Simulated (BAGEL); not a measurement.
**One shape, several levels: singlet CH4FOSi+**

We compute a comparison of 6 runs (HF/STO-3G, HF/3-21G, B3LYP/6-31G*, B3LYP/def2-SVP, PBE0/def2-SVP, RI-MP2/def2-SVP) of singlet CH4FOSi+. 

The calculation is run with BAGEL 1.2.2.

2 further runs of the same task are left out: 2 set aside as unsound or not needed. Runs told in other sessions of the task aren't counted.

## 1. The structure to begin with

CH4FOSi+: 8 atoms, total charge +1, spin state singlet. As SMILES of the parent species, `[CH2][SiH](O)F`. Geometry: relaxed at PBE0-D4/def2-TZVP. This is one conformer, not always the lowest. That shape belongs to the parent species and isn't relaxed for this state.

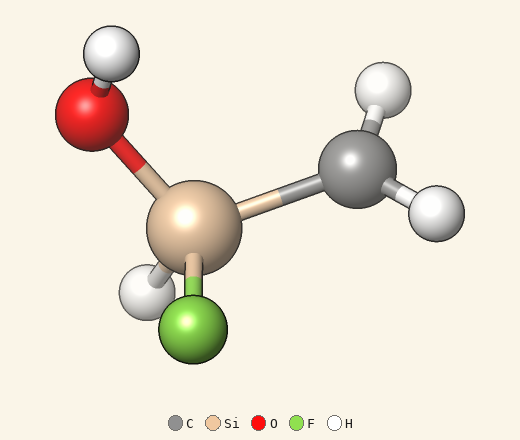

The structure, seen from a chosen angle (carbon grey, silicon light orange, oxygen red, fluorine green, hydrogen white).

## 2. The energy at HF/STO-3G (density fitting with qzvpp-jkfit) (run 1)

Contents of hf.json:

```json
{ "bagel": [

{
  "title": "molecule",
  "basis": "sto-3g",
  "df_basis": "qzvpp-jkfit",
  "angstrom": true,
  "geometry": [
    { "atom": "C", "xyz": [      -1.137900,       0.500400,       0.212700 ] },
    { "atom": "Si", "xyz": [       0.368300,      -0.275300,      -0.483200 ] },
    { "atom": "O", "xyz": [       1.355200,      -0.875000,       0.671700 ] },
    { "atom": "F", "xyz": [       1.114500,       0.855100,      -1.332300 ] },
    { "atom": "H", "xyz": [      -1.496300,       1.474500,      -0.105100 ] },
    { "atom": "H", "xyz": [      -1.767700,      -0.003400,       0.939800 ] },
    { "atom": "H", "xyz": [       0.102300,      -1.410300,      -1.389200 ] },
    { "atom": "H", "xyz": [       1.553900,      -0.323300,       1.429800 ] }
  ]
},

{
  "title": "hf",
  "charge": 1
},

{
  "title": "print",
  "file": "orbitals.molden",
  "orbitals": true
}

]}
```

Command:

```
$ BAGEL_NUM_THREADS=1 BAGEL hf.json > hf.out
```

Log:

```text
* using 1 threads per process

  ===============================================================
  ===============================================================

  *** Geometry ***

  { "atom" : "C", "xyz" : [     -2.150319,      0.945619,      0.401945 ] },
  { "atom" : "Si", "xyz" : [      0.695986,     -0.520242,     -0.913116 ] },
  { "atom" : "O", "xyz" : [      2.560957,     -1.653510,      1.269329 ] },
  { "atom" : "F", "xyz" : [      2.106100,      1.615905,     -2.517682 ] },
  { "atom" : "H", "xyz" : [     -2.827597,      2.786401,     -0.198610 ] },
  { "atom" : "H", "xyz" : [     -3.340469,     -0.006425,      1.775965 ] },
  { "atom" : "H", "xyz" : [      0.193319,     -2.665081,     -2.625208 ] },
  { "atom" : "H", "xyz" : [      2.936445,     -0.610948,      2.701930 ] },

  Number of auxiliary basis functions:      429

  Since a DF basis is specified, we compute 2- and 3-index integrals:
    o Being stored without compression. Storage requirement is 0.003 GB

  Number of basis functions:       28
  Number of electrons      :       41

    * METHOD: MOLECULE                             0.12

  *** RHF ***

  === Nuclear Repulsion ===
   173.8207859675

      * DIIS with orbital gradients will be used.

  === RHF iteration (sto-3g) ===
      0       -496.74598388          0.02376570           0.02
      1       -496.90618780          0.00814099           0.02
      2       -496.92377715          0.00161414           0.02
      3       -496.92503249          0.00044780           0.02
      4       -496.92513721          0.00011039           0.01
      5       -496.92514448          0.00002274           0.02
      6       -496.92514477          0.00001169           0.02
      7       -496.92514486          0.00000487           0.02
      8       -496.92514487          0.00000185           0.01
      9       -496.92514488          0.00000076           0.01
     10       -496.92514488          0.00000026           0.01
     11       -496.92514488          0.00000009           0.01
     12       -496.92514488          0.00000003           0.01
     13       -496.92514488          0.00000001           0.01
     14       -496.92514488          0.00000000           0.01
    * SCF iteration converged.

    * Permanent dipole moment:
           (    2.679693,    -0.773882,    -1.092617) a.u.

    * METHOD: HF                                   0.29

    * METHOD: PRINT                                0.00

  ===============================================================
```

Wall time 0.58 s (1 thread of Arm Neoverse V2, shared host); peak memory 0.082 GiB.

## 3. The energy at HF/3-21G (density fitting with qzvpp-jkfit) (run 2)

Contents of calc.json:

```json
{ "bagel": [

{
  "title": "molecule",
  "basis": "3-21g",
  "df_basis": "qzvpp-jkfit",
  "angstrom": true,
  "geometry": [
    { "atom": "C", "xyz": [      -1.137900,       0.500400,       0.212700 ] },
    { "atom": "Si", "xyz": [       0.368300,      -0.275300,      -0.483200 ] },
    { "atom": "O", "xyz": [       1.355200,      -0.875000,       0.671700 ] },
    { "atom": "F", "xyz": [       1.114500,       0.855100,      -1.332300 ] },
    { "atom": "H", "xyz": [      -1.496300,       1.474500,      -0.105100 ] },
    { "atom": "H", "xyz": [      -1.767700,      -0.003400,       0.939800 ] },
    { "atom": "H", "xyz": [       0.102300,      -1.410300,      -1.389200 ] },
    { "atom": "H", "xyz": [       1.553900,      -0.323300,       1.429800 ] }
  ]
},

{
  "title": "hf",
  "charge": 1
},

{
  "title": "print",
  "file": "orbitals.molden",
  "orbitals": true
}

]}
```

Command:

```
$ BAGEL_NUM_THREADS=1 BAGEL calc.json > calc.out
```

Log:

```text
* using 1 threads per process

  ===============================================================
  ===============================================================

  *** Geometry ***

  { "atom" : "C", "xyz" : [     -2.150319,      0.945619,      0.401945 ] },
  { "atom" : "Si", "xyz" : [      0.695986,     -0.520242,     -0.913116 ] },
  { "atom" : "O", "xyz" : [      2.560957,     -1.653510,      1.269329 ] },
  { "atom" : "F", "xyz" : [      2.106100,      1.615905,     -2.517682 ] },
  { "atom" : "H", "xyz" : [     -2.827597,      2.786401,     -0.198610 ] },
  { "atom" : "H", "xyz" : [     -3.340469,     -0.006425,      1.775965 ] },
  { "atom" : "H", "xyz" : [      0.193319,     -2.665081,     -2.625208 ] },
  { "atom" : "H", "xyz" : [      2.936445,     -0.610948,      2.701930 ] },

  Number of auxiliary basis functions:      429

  Since a DF basis is specified, we compute 2- and 3-index integrals:
    o Being stored without compression. Storage requirement is 0.008 GB

  Number of basis functions:       48
  Number of electrons      :       41

    * METHOD: MOLECULE                             0.13

  *** RHF ***

  === Nuclear Repulsion ===
   173.8207859675

      * DIIS with orbital gradients will be used.

  === RHF iteration (3-21g) ===
      0       -500.23301339          0.03208562           0.03
      1       -500.38388395          0.01966113           0.03
      2       -500.44443274          0.00178734           0.03
      3       -500.44547089          0.00058708           0.03
      4       -500.44555988          0.00021039           0.03
      5       -500.44558066          0.00008998           0.03
      6       -500.44558537          0.00004646           0.03
      7       -500.44558702          0.00002187           0.03
      8       -500.44558747          0.00000580           0.03
      9       -500.44558750          0.00000143           0.03
     10       -500.44558750          0.00000060           0.03
     11       -500.44558750          0.00000019           0.03
     12       -500.44558750          0.00000008           0.03
     13       -500.44558750          0.00000003           0.03
     14       -500.44558750          0.00000002           0.03
     15       -500.44558750          0.00000001           0.03
     16       -500.44558750          0.00000000           0.03
    * SCF iteration converged.

    * Permanent dipole moment:
           (    3.080440,    -0.857029,    -1.471126) a.u.

    * METHOD: HF                                   0.55

    * METHOD: PRINT                                0.00

  ===============================================================
```

Run time: 0.84 s. Hardware: 1 thread of Arm Neoverse V2, shared host; peak memory 0.082 GiB.

Runs 3 to 5 aren't shown in full; the table further down has their settings and results.

## 4. A single-point energy at RI-MP2/def2-SVP (density fitting with qzvpp-jkfit) (run 6)

Contents of mp2.json:

```json
{ "bagel": [

{
  "title": "molecule",
  "basis": "svp",
  "df_basis": "qzvpp-jkfit",
  "angstrom": true,
  "geometry": [
    { "atom": "C", "xyz": [   -1.137900,    0.500400,    0.212700 ] },
    { "atom": "Si", "xyz": [    0.368300,   -0.275300,   -0.483200 ] },
    { "atom": "O", "xyz": [    1.355200,   -0.875000,    0.671700 ] },
    { "atom": "F", "xyz": [    1.114500,    0.855100,   -1.332300 ] },
    { "atom": "H", "xyz": [   -1.496300,    1.474500,   -0.105100 ] },
    { "atom": "H", "xyz": [   -1.767700,   -0.003400,    0.939800 ] },
    { "atom": "H", "xyz": [    0.102300,   -1.410300,   -1.389200 ] },
    { "atom": "H", "xyz": [    1.553900,   -0.323300,    1.429800 ] }
  ]
},
{ "title": "hf", "charge": 1 },
{ "title": "mp2", "charge": 1, "ncore": 8 }

]}
```

Command:

```
$ BAGEL_NUM_THREADS=1 BAGEL mp2.json > mp2.out
```

Log:

```text
* using 1 threads per process

  ===============================================================
  ===============================================================

  *** Geometry ***

  { "atom" : "C", "xyz" : [     -2.150319,      0.945619,      0.401945 ] },
  { "atom" : "Si", "xyz" : [      0.695986,     -0.520242,     -0.913116 ] },
  { "atom" : "O", "xyz" : [      2.560957,     -1.653510,      1.269329 ] },
  { "atom" : "F", "xyz" : [      2.106100,      1.615905,     -2.517682 ] },
  { "atom" : "H", "xyz" : [     -2.827597,      2.786401,     -0.198610 ] },
  { "atom" : "H", "xyz" : [     -3.340469,     -0.006425,      1.775965 ] },
  { "atom" : "H", "xyz" : [      0.193319,     -2.665081,     -2.625208 ] },
  { "atom" : "H", "xyz" : [      2.936445,     -0.610948,      2.701930 ] },

  Number of auxiliary basis functions:      429

  Since a DF basis is specified, we compute 2- and 3-index integrals:
    o Being stored without compression. Storage requirement is 0.022 GB

  Number of basis functions:       80
  Number of electrons      :       41

    * METHOD: MOLECULE                             0.16

  *** RHF ***

  === Nuclear Repulsion ===
   173.8207859675

      * DIIS with orbital gradients will be used.

  === RHF iteration (svp) ===
      0       -502.62493557          0.02353379           0.06
      1       -502.79421259          0.01546191           0.05
      2       -502.89443656          0.00155549           0.05
      3       -502.89620075          0.00039465           0.05
      4       -502.89632196          0.00019385           0.06
      5       -502.89635782          0.00009154           0.06
      6       -502.89637175          0.00004471           0.05
      7       -502.89637576          0.00001843           0.05
      8       -502.89637646          0.00000506           0.05
      9       -502.89637650          0.00000121           0.05
     10       -502.89637650          0.00000052           0.05
     11       -502.89637650          0.00000020           0.05
     12       -502.89637650          0.00000006           0.05
     13       -502.89637650          0.00000003           0.05
     14       -502.89637650          0.00000002           0.05
     15       -502.89637650          0.00000001           0.05
     16       -502.89637650          0.00000000           0.05
    * SCF iteration converged.

    * Permanent dipole moment:
           (    2.891432,    -0.795103,    -1.428432) a.u.

    * METHOD: HF                                   1.05

  *** RHF ***

  === Nuclear Repulsion ===
   173.8207859675

      * DIIS with orbital gradients will be used.

  === RHF iteration (svp) ===
      0       -502.89637650          0.00000000           0.05
    * SCF iteration converged.

    * Permanent dipole moment:
           (    2.891432,    -0.795103,    -1.428432) a.u.

  === DF-MP2 calculation ===

    * freezing 8 orbitals
    * 3-index integral transformation done
    * assembly done

      MP2 correlation energy:   -0.5640336639      0.04

      MP2 total energy:       -503.4604101651

    * METHOD: MP2                                  0.15

  ===============================================================
```

Wall time 1.5 s (1 thread of Arm Neoverse V2, shared host); peak memory 0.1 GiB.

## 5. All runs side by side

```
run                                                                 level  frozen core orbitals  energy (Eh)  HOMO energy (eV)  LUMO energy (eV)  HOMO–LUMO gap (eV)  wall time
  1                          HF/STO-3G (density fitting with qzvpp-jkfit)                     –  -496.925145            -15.91             -5.59               10.32     0.58 s
  2                           HF/3-21G (density fitting with qzvpp-jkfit)                     –  -500.445587            -19.29             -8.25               11.03     0.84 s
  3  B3LYP/6-31G* (density fitting with qzvpp-jkfit, spherical functions)                     –  -504.751592            -14.99            -12.42                2.57      6.3 s
  4                     B3LYP/def2-SVP (density fitting with qzvpp-jkfit)                     –  -504.516475            -15.11            -12.51                2.60      7.8 s
  5                      PBE0/def2-SVP (density fitting with qzvpp-jkfit)                     –  -504.145083            -15.42            -12.34                3.08      7.5 s
  6                    RI-MP2/def2-SVP (density fitting with qzvpp-jkfit)                     8  -503.460410                 –                 –                   –      1.5 s
```

## 6. Summary of results

```
                                          quantity          value
                               run 6: total energy  -503.46041 Eh
run 6: correlation energy (8 core orbitals frozen)     -564.0 mEh
```

**Reading.** Over runs 1, 2, 3, 4, 5 the HOMO–LUMO gap runs from 2.57 eV (B3LYP/6-31G*) to 11.03 eV (HF/3-21G). The two ends differ in method and basis. Totals of different functionals can't be ranked against each other. In run 1 the basis is minimal, so the values are rough. All runs together took 25 s, the longest 7.8 s.
